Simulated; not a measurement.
# Quasiparticle gap of PtSSe/PtSSe (1T bilayer), part 2 of 2

How far does one-shot GW move the PBEsol gap of PtSSe/PtSSe (1T bilayer)?

PBEsol, then G0W0 on it, plane waves, PAW. Known limits of the many-body steps: not at the basis limit; coarse mesh for a sheet; no spin polarisation; d states lean on the start; no spin-orbit coupling.

So far: The structure; Relaxation.

### Step 3. The PBEsol band structure

Levels along a band path, at the cheap level, show where the edges lie and whether the meshes to come will hold them.

This step: DFT, PBEsol, plane waves, PAW; PAW set soft_1.

The cell differs from the one that the last finished run ended in (c 43.400 → 40.000 Å).

Contents of input.yaml:

```yaml
crystal:
  lattice:
    - [3.5881508399, 0.0, 0.0]
    - [-1.7940754199, 3.10742978, 0.0]
    - [0.0, 0.0, 40.0]
  atoms:
    - { symbol: Pt, position: [0.0, 0.0, 0.4286556576] }
    - { symbol: S, position: [0.3333333333, 0.6666666667, 0.4586162139] }
    - { symbol: Se, position: [0.6666666667, 0.3333333333, 0.3951504528] }
    - { symbol: Pt, position: [0.6666666667, 0.3333333333, 0.5713443424] }
    - { symbol: S, position: [0.3333333333, 0.6666666667, 0.5413837861] }
    - { symbol: Se, position: [0.0, 0.0, 0.6048495472] }
  periodic: [true, true, false]
kpoints:
  mp_grid: { grid: [6, 6, 1] }
  band_path:
    path:
      - [0, 0, 0]
      - [0.5, 0, 0]
      - [0.3333333333333, 0.3333333333333, 0]
      - [0, 0, 0]
    npoints: 10
hamiltonian:
  xc: pbesol
  pseudopotentials: { kind: paw, paw: { folder: soft_1 }, xc_functional: pbe }
scf:
  occupations: { method: fermi_dirac, width: 0.02 }
  n_extra_bands: 6
output:
  eigenvalues: true
  forces: true
  stress: true
  write_density: true
  write_potential: true
  elf: true
  volumetric_format: npy
```

The run is started by

```
$ dft run input.yaml --threads 8 --pin off --max-ram 17510MiB --backend cpu --events-out ev --progress --plain --runs-dir out
```

Numbers of over 12 decimals in the logs are rounded to 6 here.

Log:

```text
[...]
Crystal: 6 atoms, lattice volume = 445.997 Å³
Basis set: ecut = 420 eV, 8575 PW (Γ), exchange–correlation on 48×48×540 points (8 copies of the dense FFT grid, shifted against one another)
Bands: 46, of which v1, the nominal top of the filled ones, is band 40 counted from 1 (39 counted from 0)
Symmetry: 12 space group operations
[...]
k-points: 7 of 36
[...]
SCF iter   1: F=—  HF=-37393.376650 eV  |F-HF|=—  |Δ(HF+E_count)|=         —  Δρ=4.64e-2  dr2=1.12e1  ethr=3.10e-3  ⟨swp⟩=16.7  Hψ=2083  notcnv=0
[...]
SCF iter  11: F=-37391.158822 eV  HF=-37391.158822 eV  |F-HF|=3.81e-9  |Δ(HF+E_count)|=   8.68e-8  Δρ=1.01e-6  dr2=1.43e-8  ethr=1.25e-10  ⟨swp⟩=28.3  Hψ=3470  notcnv=0
SCF 1 converged in 11 iterations: F = -37391.158822 eV  dr2 = 1.43e-8
[...]
NSCF: frozen V_eff on 31 k-points
[...]
SCF converged after 11 iterations
Free energy (F): -37391.158822 eV
[...]
Internal energy: -37391.158822 eV  (E = F + TS)
E sigma→0 (E₀):  -37391.158822 eV
Fermi energy:    -4.567478 eV
[...]
--- Forces (eV/Å), atoms counted from 1 ---
  atom   1  Pt     0.00000000     0.00000000    -0.07680230
  atom   2  S      0.00000000    -0.00000000    -0.04301278
  atom   3  Se    -0.00000000     0.00000000    -0.05876285
  atom   4  Pt     0.00000000    -0.00000000     0.07680230
  atom   5  S     -0.00000000     0.00000000     0.04301278
  atom   6  Se     0.00000000    -0.00000000     0.05876285
  max |Σ_I F_I| component: 2.08e-17 eV/Å
--- 2D stress c σ (N/m, compression-positive) ---
        2.415011      -0.000000       0.000000
       -0.000000       2.415011       0.000000
        0.000000       0.000000       0.000000
  P = ½ c Tr σ = 2.4150 N/m
--- Band table (eV; the first three rows and the last of 7) ---
  k-point 0: bands = [... 36 lower, -5.8009, -5.7194, -5.7194, -5.5889, -2.4891, -2.4891, -2.3726, -2.3726, ... 2 higher]
  k-point 1: bands = [... 36 lower, -5.9251, -5.8030, -5.7280, -5.0745, -3.8903, -3.6824, -2.8566, -2.7404, ... 2 higher]
  k-point 2: bands = [... 36 lower, -6.5453, -6.4865, -6.4388, -5.8944, -3.8210, -3.4045, -2.9204, -2.7882, ... 2 higher]
  k-point 6: bands = [... 36 lower, -6.6779, -6.6779, -6.6503, -6.1309, -4.0824, -3.7738, -3.4373, -3.4373, ... 2 higher]
```

Elapsed: 4.7 s, on 8 threads of Arm Neoverse V1, shared host; peak memory 1.2 GiB; 34 s of CPU time.

Reading the cycles: dr2 is the Hartree energy of the density residual (eV), the measure of convergence; HF is the Harris–Foulkes estimate of the energy, which meets the free energy F at convergence.

This step gave:

```yaml
filled_bands: 40
gap: 0.7919 eV
valence_top_at: k = (0.100, 0.100, 0.000)
conduction_bottom_at: k = (0.250, 0.000, 0.000)
least_direct_gap: 1.012 eV
cell_height: 40 Å
thickness_between_outer_atoms: 8.388 Å
ionisation_potential_top_face: 5.037 eV
electron_affinity_top_face: 4.245 eV
```

The gap is indirect, with the least direct gap 0.22 eV higher.

The electronic bands at the labelled points (eV, zero at the top of the highest nominally filled band):

```
point  band 37  band 38  band 39  band 40  band 41  band 42  band 43  band 44
    Γ    -0.76    -0.68    -0.68    -0.55     2.55     2.55     2.66     2.66
    M    -2.55    -2.53    -2.36    -1.71     2.00     2.21     2.25     2.39
    K    -1.64    -1.64    -1.61    -1.09     0.95     1.26     1.60     1.60
    Γ    -0.76    -0.68    -0.68    -0.55     2.55     2.55     2.66     2.66
```

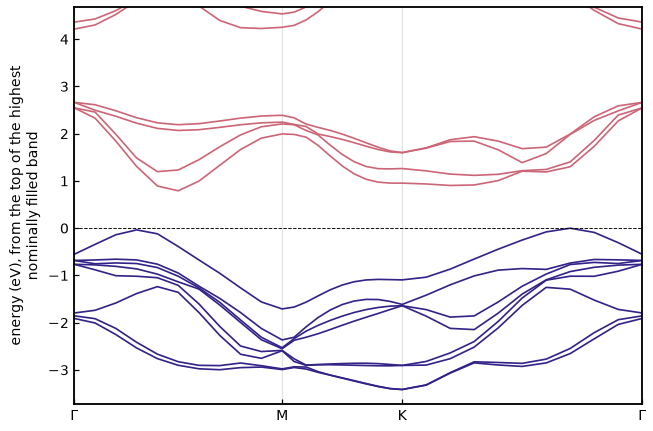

Electronic bands along the path; lines of filled and empty bands in two colours.

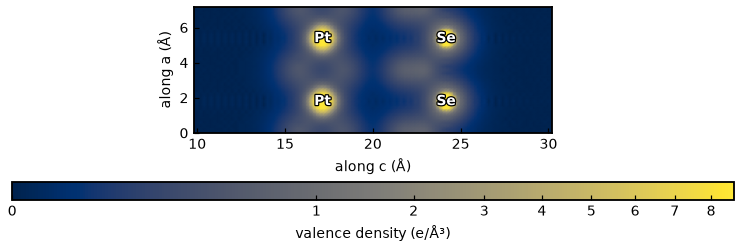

Valence density in the ca plane at fractional y = 0.000, with atoms of Pt and Se within 0.2 Å of it. It is the smooth field of the valence electrons, not physical close to the nuclei. The map starts off the cell's origin, so that atoms lie inside it. The colour scale is stretched toward low values. The far vacuum is left out of the map.

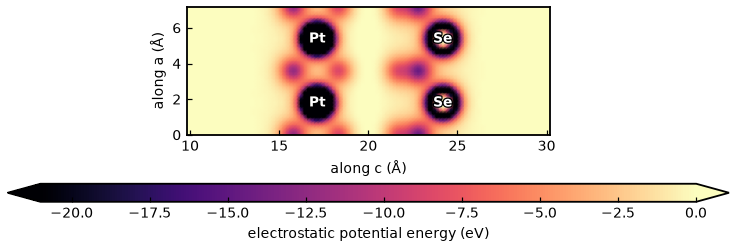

Electrostatic potential energy in the ca plane at fractional y = 0.000, with atoms of Pt and Se within 0.2 Å of it. With pseudopotentials it is smooth inside the atoms' cores, unlike the true potential. The map starts off the cell's origin, so that atoms lie inside it. The far vacuum is left out of the map.

### Step 4. One-shot GW

Now the one-shot GW correction: screening in the RPA, then the self-energy of the levels asked for. This step takes PAW set soft_1 files.

This step: G0W0 on PBEsol, plane waves, PAW; PAW set soft_1.

input.yaml, the sections that differ from step 3:

```yaml
kpoints:
  mp_grid: { grid: [6, 6, 1] }
scf:
  occupations: { method: fixed }
  convergence: { dr2_threshold: 1.0e-10 }
gw:
  n_empty_bands: 657
  ecut_chi: 75.0
  qp_bands: [v2, c2]
  qp_kpoints: band_edges
  screening: { model: contour_deformation }
# crystal, hamiltonian: as in step 3
# output: removed
```

Log:

```text
[...]
Crystal: 6 atoms, lattice volume = 445.997 Å³
Basis set: ecut = 420 eV, 8575 PW (Γ)
Bands: 48, of which v1, the nominal top of the filled ones, is band 40 counted from 1 (39 counted from 0)
Symmetry: 12 space group operations
[...]
k-points: 7 of 36
[...]
SCF iter   1: F=—  HF=-37393.372541 eV  |F-HF|=—  |Δ(HF+E_count)|=         —  Δρ=4.61e-2  dr2=1.10e1  ethr=3.10e-3  ⟨swp⟩=7.4  Hψ=1485  notcnv=0  defer=37
[...]
SCF iter  14: F=-37391.158935 eV  HF=-37391.158935 eV  |F-HF|=4.66e-10  |Δ(HF+E_count)|=  1.38e-10  Δρ=3.84e-8  dr2=2.42e-11  ethr=1.00e-12  ⟨swp⟩=22.4  Hψ=1942  notcnv=0
SCF 1 converged in 14 iterations: F = -37391.158935 eV  dr2 = 2.42e-11
[...]
G₀W₀ screening: q 1/7
[... further progress lines ...]
SCF converged after 14 iterations
Free energy (F): -37391.158935 eV
[...]
Internal energy: -37391.158935 eV  (E = F + TS)
E sigma→0 (E₀):  -37391.158935 eV
Fermi energy:    -5.074489 eV
[...]
--- Band table (eV; the first three rows and the last of 7) ---
  k-point 0: bands = [... 36 lower, -5.8008, -5.7193, -5.7193, -5.5889, -2.4890, -2.4890, -2.3725, -2.3725, ... 4 higher]
  k-point 1: bands = [... 36 lower, -5.9250, -5.8030, -5.7279, -5.0745, -3.8902, -3.6824, -2.8565, -2.7404, ... 4 higher]
  k-point 2: bands = [... 36 lower, -6.5453, -6.4864, -6.4387, -5.8944, -3.8209, -3.4044, -2.9204, -2.7881, ... 4 higher]
  k-point 6: bands = [... 36 lower, -6.6778, -6.6778, -6.6502, -6.1308, -4.0823, -3.7738, -3.4372, -3.4372, ... 4 higher]
  ° read free of the cell's end (the report's vacuum.weakly_bound_levels)
--- G₀W₀: contour deformation, 7 samples at zero and on the imaginary axis and 1 off it, 36 q-points, 657 empty bands' worth ---
  eigenvalues of the whole cell's RPA ε∞ on this k-mesh (on a slab, of 1 + 4πα/V) = 1.2392, 5.6311, 5.6311; static W/v taken at q = 0 is 0.348915
  bands read: the sum over 697 bands ends inside a degenerate multiplet in 1 slot, whose members it reads at an even weight; the widest, k=0: bands 697 to 698 (counted from 1) at 1/2 each
  gw.qp_kpoints: band_edges: 6 of 7 stored k-points solved, in 1 pass; an edge of the gap read off the rows below is read off those points alone
    valence top: of the k-points left out ik 3 came nearest to being solved in a further pass, in band 40 (counted from 1, as in the quasiparticle table): it holds the edge there only if its correction is more favourable than any solved in that band by at least 1.671 eV; those differ by 0.028 eV
    conduction bottom: of the k-points left out ik 3 came nearest to being solved in a further pass, in band 41 (counted from 1, as in the quasiparticle table): it holds the edge there only if its correction is more favourable than any solved in that band by at least 1.008 eV; those differ by 0.044 eV
    ik  band        ε_KS         Σx   Σc(E_QP)       V_xc       Z   E_QP_lin       E_QP  E_QP is
     0    39     -5.7193   -18.1509     1.4667   -16.4989  0.7147    -5.9060    -5.9047  root
     0    40     -5.5889   -18.9174     1.8615   -16.8883  0.6999    -5.7577    -5.7565  root
     0    41     -2.4890   -16.8192    -3.2384   -20.6213  0.6839    -1.9047    -1.9253  root
     0    42     -2.4890   -16.8192    -3.2384   -20.6213  0.6839    -1.9047    -1.9253  root
     1    39     -5.7279   -20.0342     1.8671   -17.9795  0.7157    -5.9169    -5.9155  root
     1    40     -5.0745   -20.3705     1.8294   -18.3820  0.7117    -5.2345    -5.2336  root
     1    41     -3.8902   -16.0650    -2.6892   -19.2735  0.7267    -3.3597    -3.3709  root
     1    42     -3.6824   -16.2816    -2.8339   -19.6688  0.7206    -3.1142    -3.1291  root
     2    39     -6.4387   -21.9012     2.8188   -18.8413  0.6910    -6.6832    -6.6798  root
     2    40     -5.8944   -21.4207     2.3145   -18.9234  0.7016    -6.0786    -6.0772  root
     2    41     -3.8209   -16.6295    -2.8631   -20.0295  0.7228    -3.2717    -3.2841  root
     2    42     -3.4044   -16.4693    -2.9622   -19.9645  0.7083    -2.8526    -2.8715  root
     4    39     -5.8910   -20.8245     2.2699   -18.3277  0.7059    -6.1204    -6.1179  root
     4    40     -5.2873   -20.6666     1.9453   -18.5522  0.7128    -5.4574    -5.4564  root
     4    41     -3.8300   -15.4088    -2.9282   -18.8758  0.7221    -3.2784    -3.2912  root
     4    42     -3.8190   -15.2756    -2.9716   -18.7701  0.7231    -3.2841    -3.2961  root
     5    39     -6.3445   -23.2291     2.9373   -20.0700  0.6994    -6.5689    -6.5663  root
     5    40     -5.9892   -22.7865     2.6478   -19.9514  0.7024    -6.1779    -6.1765  root
     5    41     -3.8277   -15.9247    -2.9136   -19.3662  0.7200    -3.2874    -3.2998  root
     5    42     -3.6413   -15.7761    -3.0117   -19.3262  0.7147    -3.0883    -3.1030  root
     6    39     -6.6502   -26.0274     3.7354   -22.0841  0.6844    -6.8611    -6.8581  root
     6    40     -6.1308   -25.1331     3.2026   -21.7567  0.6984    -6.3063    -6.3047  root
     6    41     -4.0823   -16.3550    -2.9855   -19.8939  0.7204    -3.5157    -3.5290  root
     6    42     -3.7738   -15.5172    -3.0864   -19.1401  0.7118    -3.2223    -3.2373  root
```

The job ended after 5.1 min (8 threads; peak memory 8.9 GiB; 39 min of CPU time).

This step gave:

```yaml
bands_summed: 697
plane_waves_in_the_screening_matrix: 711
q_points_in_the_mesh: 36
g0w0_gap_on_the_mesh: 1.705 eV
k_of_the_valence_top: 0, 0.1667, 0
k_of_the_conduction_bottom: 0.3333, 0.3333, 0
starting_gap_on_the_mesh: 0.9921 eV
z_at_the_valence_top: 0.7117
z_at_the_conduction_bottom: 0.7204
least_direct_g0w0_gap_on_the_computed_points: 1.863 eV
```

The gap on the mesh goes from 0.99 eV to 1.70 eV, a correction of +0.71 eV. Between the two edge states, bare exchange in place of the xc potential would open the gap by 5.53 eV, and correlation takes back 4.81 eV. The start differs from the 0.79 eV found before because this mesh misses an edge.

Limits: finite bands, cutoff and mesh; coarse mesh for a sheet; no spin polarisation; d states lean on the start; no spin-orbit coupling. v1 is the top filled band, c1 the lowest empty one. Levels before and after the correction, in eV, zero at the valence-band top of each column:

```csv
,conduction bottom,valence top
Kohn-Sham,0.99,0.00
G0W0,1.70,0.00
```

|  | level | occupation | energy (eV) |
| --- | --- | --- | --- |
| Kohn-Sham | (0 0.167 0) v2 | 2 | -0.653 |
| Kohn-Sham | (0 0.167 0) v1 | 2 | 0.000 |
| Kohn-Sham | (0 0.167 0) c1 | 0 | 1.184 |
| Kohn-Sham | (0 0.167 0) c2 | 0 | 1.392 |
| Kohn-Sham | (0.333 0.333 0) v2 | 2 | -1.576 |
| Kohn-Sham | (0.333 0.333 0) v1 | 2 | -1.056 |
| Kohn-Sham | (0.333 0.333 0) c1 | 0 | 0.992 |
| Kohn-Sham | (0.333 0.333 0) c2 | 0 | 1.301 |
| G0W0 | (0 0.167 0) v2 | 2 | -0.682 |
| G0W0 | (0 0.167 0) v1 | 2 | 0.000 |
| G0W0 | (0 0.167 0) c1 | 0 | 1.863 |
| G0W0 | (0 0.167 0) c2 | 0 | 2.105 |
| G0W0 | (0.333 0.333 0) v2 | 2 | -1.624 |
| G0W0 | (0.333 0.333 0) v1 | 2 | -1.071 |
| G0W0 | (0.333 0.333 0) c1 | 0 | 1.705 |
| G0W0 | (0.333 0.333 0) c2 | 0 | 1.996 |

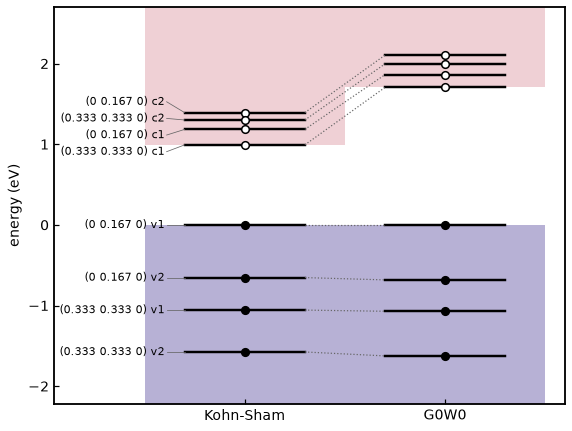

Levels before and after the correction. Shaded: valence and conduction bands. Filled marks are occupied levels, open marks empty ones.

How the two edges are built up, in eV (the quasiparticle level is the starting level plus Σx plus Σc less Vxc):

```
 run               edge  start      Σx     Σc     Vxc     Z     QP
G0W0        valence top  -5.07  -20.37   1.83  -18.38  0.71  -5.23
G0W0  conduction bottom  -4.08  -16.36  -2.99  -19.89  0.72  -3.53
```

### Step 5. What spin-orbit coupling does to the gap

Spin-orbit coupling can split or shift the edges; a non-collinear run measures by how much.

This step: DFT, PBEsol with spin-orbit coupling, plane waves, PAW; PAW set soft_1.

Changes to input.yaml since step 4:

```diff
@@ -15,13 +15,23 @@
   mp_grid: { grid: [6, 6, 1] }
+  band_path:
+    path:
+      - [0.0, 0.0, 0.0]
+      - [0.5, 0.0, 0.0]
+      - [0.3333333333, 0.3333333333, 0.0]
+      - [0.1, 0.1, 0.0]
+      - [0.25, 0.0, 0.0]
+      - [0.2, 0.0, 0.0]
+    npoints: 1
 hamiltonian:
   xc: pbesol
-  pseudopotentials: { kind: paw, paw: { folder: soft_1 }, xc_functional: pbe }
+  pseudopotentials: { kind: paw_fr, paw: { folder: soft_1 }, xc_functional: pbe }
 scf:
-  occupations: { method: fixed }
-  convergence: { dr2_threshold: 1.0e-10 }
-gw:
-  n_empty_bands: 657
-  ecut_chi: 75.0
-  qp_bands: [v2, c2]
-  qp_kpoints: band_edges
-  screening: { model: contour_deformation }
+  occupations: { method: fermi_dirac, width: 0.02 }
+  n_extra_bands: 12
+magnetization:
+  noncollinear: true
+  spin_orbit: true
+output:
+  eigenvalues: true
+  forces: true
+  stress: true
```

Log:

```text
[...]
non-collinear run that drives no moment, with spin-orbit: no starting moment large enough to seed its density (crystal.atoms[].spin), no starting occupations that ask for one, no magnetisation constraint and no magnetic field, so the semilocal B_xc is pinned to zero
Crystal: 6 atoms, lattice volume = 445.997 Å³
Basis set: ecut = 420 eV, 8575 PW (Γ), exchange–correlation on 48×48×540 points (8 copies of the dense FFT grid, shifted against one another)
Bands: 92, of which v1, the nominal top of the filled ones, is band 80 counted from 1 (79 counted from 0)
Symmetry: 12 space group operations + 12 with time reversal
[...]
k-points: 7 of 36
Projection manifold: j_resolved (fully-relativistic pseudo-atomic orbitals)
[...]
SCF iter   1: F=—  HF=-37461.960259 eV  |F-HF|=—  |Δ(HF+E_count)|=         —  Δρ=4.79e-2  dr2=1.24e1  dr2_m=0.00e0 (ungated)  ethr=3.10e-3  |M|=0.00e0 ∫|m|=0.00e0 μB  |m|>n=0.0e0 m-floor=0.0e0 τ_xc=0.0e0  β_m=0.30  ⟨swp⟩=19.0  Hψ=2617  notcnv=0
[...]
spin=Noncollinear: Resta preconditioning applied to the charge; magnetization (m_x, m_y, m_z) channels mix plain (no charge-response kernel on spin).
SCF iter   2: F=—  HF=-37459.631253 eV  |F-HF|=—  |Δ(HF+E_count)|=    2.33e0  Δρ=1.72e-2  dr2=5.40e-1  dr2_m=0.00e0 (ungated)  ethr=3.10e-3  |M|=0.00e0 ∫|m|=0.00e0 μB  |m|>n=0.0e0 m-floor=0.0e0 τ_xc=0.0e0  β_m=0.32  ⟨swp⟩=4.0  Hψ=753  notcnv=0  defer=28
[...]
SCF iter  11: F=-37459.491451 eV  HF=-37459.491451 eV  |F-HF|=4.31e-9  |Δ(HF+E_count)|=   9.76e-9  Δρ=1.41e-6  dr2=1.16e-8  dr2_m=0.00e0 (ungated)  ethr=1.25e-10  |M|=0.00e0 ∫|m|=0.00e0 μB  |m|>n=0.0e0 m-floor=0.0e0 τ_xc=0.0e0  ⟨swp⟩=21.4  Hψ=1848  notcnv=0
SCF 1 converged in 11 iterations: F = -37459.491451 eV  dr2 = 1.16e-8
[...]
SCF converged after 11 iterations
Magnetization: |M| = 0.0000 μB,  M = (+0.0000, +0.0000, +0.0000) μB
Absolute magnetization: 0.0000 μB (∫|m|)
  site 0: m = (+0.0000, +0.0000, +0.0000) μB, |m| = 0.0000 μB  (R = 0.99 Å)
  site 1: m = (+0.0000, +0.0000, +0.0000) μB, |m| = 0.0000 μB  (R = 0.99 Å)
  site 2: m = (+0.0000, +0.0000, +0.0000) μB, |m| = 0.0000 μB  (R = 1.02 Å)
  site 3: m = (+0.0000, +0.0000, +0.0000) μB, |m| = 0.0000 μB  (R = 0.99 Å)
  site 4: m = (+0.0000, +0.0000, +0.0000) μB, |m| = 0.0000 μB  (R = 0.99 Å)
  site 5: m = (+0.0000, +0.0000, +0.0000) μB, |m| = 0.0000 μB  (R = 1.02 Å)
Free energy (F): -37459.491451 eV
[...]
Internal energy: -37459.491451 eV  (E = F + TS)
E sigma→0 (E₀):  -37459.491451 eV
Fermi energy:    -4.548926 eV
[...]
--- Forces (eV/Å), atoms counted from 1 ---
  atom   1  Pt     0.00000000     0.00000000    -0.07275564
  atom   2  S      0.00000000     0.00000000    -0.02924966
  atom   3  Se    -0.00000000     0.00000000    -0.08000041
  atom   4  Pt    -0.00000000    -0.00000000     0.07275564
  atom   5  S     -0.00000000    -0.00000000     0.02924966
  atom   6  Se     0.00000000    -0.00000000     0.08000041
  max |Σ_I F_I| component: 1.39e-17 eV/Å
--- 2D stress c σ (N/m, compression-positive) ---
        2.441437      -0.000000       0.000000
       -0.000000       2.441437       0.000000
        0.000000       0.000000       0.000000
  P = ½ c Tr σ = 2.4414 N/m
--- Band table (eV; the first three rows and the last of 7) ---
  k-point 0: bands = [... 76 lower, -5.5734, -5.5734, -5.5724, -5.5724, -2.5532, -2.5532, -2.4461, -2.4461, ... 8 higher]
  k-point 1: bands = [... 76 lower, -5.6547, -5.6547, -5.0635, -5.0635, -3.8769, -3.8769, -3.6759, -3.6759, ... 8 higher]
  k-point 2: bands = [... 76 lower, -6.2508, -6.2508, -5.8278, -5.8278, -3.7957, -3.7957, -3.3937, -3.3937, ... 8 higher]
  k-point 6: bands = [... 76 lower, -6.5845, -6.5845, -6.0993, -6.0993, -4.0563, -4.0563, -3.7695, -3.7695, ... 8 higher]
```

The job ended after 24 s (8 threads; peak memory 3.3 GiB).

Numbers from this step:

```yaml
gap: 0.8165 eV
valence_top_at: k = (0.100, 0.100, 0.000)
conduction_bottom_at: k = (0.250, 0.000, 0.000)
least_direct_gap: 1.012 eV
cell_height: 40 Å
thickness_between_outer_atoms: 8.388 Å
ionisation_potential_top_face: 5.033 eV
electron_affinity_top_face: 4.216 eV
```

The gap stands +0.02 eV against PBEsol.

With spin-orbit coupling the PBEsol gap goes from 0.792 eV to 0.817 eV, a change of +0.025 eV, read at the same corners and edge points and on the mesh. Added to the G0W0 gap, 1.705 eV, it gives 1.729 eV.

### Step 6. Results

| Property | Result |
| --- | --- |
| PBEsol gap | 0.79 eV, indirect |
| G0W0 gap on the mesh | 1.70 eV, from k = (0.000, 0.167, 0.000) to k = (0.333, 0.333, 0.000) |
| with the spin-orbit change | 1.73 eV |
| GW settings | 6×6×1 mesh, 657 empty bands, screening to 75 eV, PAW set soft_1 files |
| known limits | not at the basis limit; coarse mesh for a sheet; no spin polarisation; d states lean on the start |

What this shows: The starting gap on the GW mesh lies 0.20 eV above that of the first step, which used other files or more points, so the gap over the zone is lower by roughly that much. G0W0 changes the gap by +0.71 eV, from 0.99 eV to 1.70 eV on the mesh: the valence edge shifts by −0.16 eV and the conduction edge by +0.55 eV on the run's own scale; in a sheet such absolute shifts are far from their band limit. Z is 0.71 and 0.72 at the edges, as usual for well-defined quasiparticles. The GW step took 5.1 min, about 64 times the 4.7 s of the PBEsol step. The run is at finite bands, cutoff and mesh; with a second rung (305 bands and 41 eV gave 1.63 eV, 697 bands and 75 eV 1.70 eV), a line in one over the bands estimates the limit at 1.76 eV on this mesh. The mesh in the plane is coarse for a sheet; gap and any exciton binding can still move on denser ones. The runs have no spin polarisation. For a closed low-spin shell that is the natural state; where a d or f shell is open it is a constraint, and the gap is then not the crystal's own. With d states at the gap, one-shot GW leans hard on its start.

[Paths, hosts, dates, memory and timing lines, banners, echoed tables and standing remarks are left out of the program output.]

[Logs are printed without paths, hosts, clocks, repeated set-up lines and the standing remarks that a program may print on its own settings, such as how far it seeks lower states.]

[Runs of the session that timed out or met a known fault of the program may be left out.]

[Cells called generated may have been cut or substituted from an entry of the Crystallography Open Database or the Materials Project.]

[Hosts, paths, dates, database ids (printed as entryN), source tags and the programs' standing remarks are cut or masked in the printed files.]
